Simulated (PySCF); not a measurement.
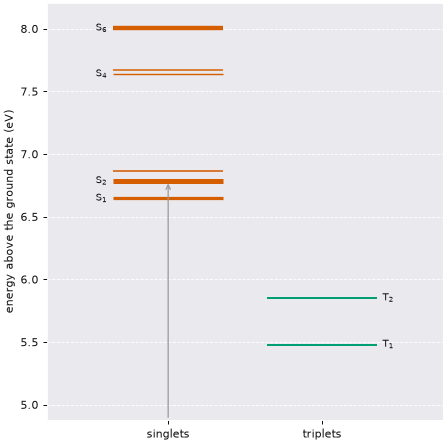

State diagram of GePH₅, SMILES [PH2][GeH3], singlet. Vertical TDDFT excitations, PBE0/def2-SVPD in PySCF 2.14.0, at a GFN2-xTB geometry (no frequency check), gas phase. Triplets in the Tamm-Dancoff approximation; only the lowest 6 singlets and 2 triplets were computed. Thicker singlet lines are brighter; the arrow marks the brightest. S0, at zero, lies below the range drawn.

What character does the calculation give T1?

Answer. Mainly HOMO → LUMO (85 %).

What is the vertical gap between S1 and T1?

Answer. 1.17 eV: S1 at 6.65 eV, T1 at 5.48 eV.

How many of the triplet levels drawn lie below S1?

Answer. 2 of 2 (T1 5.48 eV, T2 5.85 eV; S1 6.65 eV).

Caveats: states above the negative HOMO energy depend on the basis; the tight-binding geometry is rougher than a DFT one and adds to the error; core orbitals are frozen in the response.

Timing: the TDDFT PBE0/def2-SVPD run behind this (7 atoms in its input) needed 3.5 s (wall time) on one thread of Intel Xeon Platinum 8488C, with a peak memory of 0.44 GiB. The host was shared, so the time is rough.
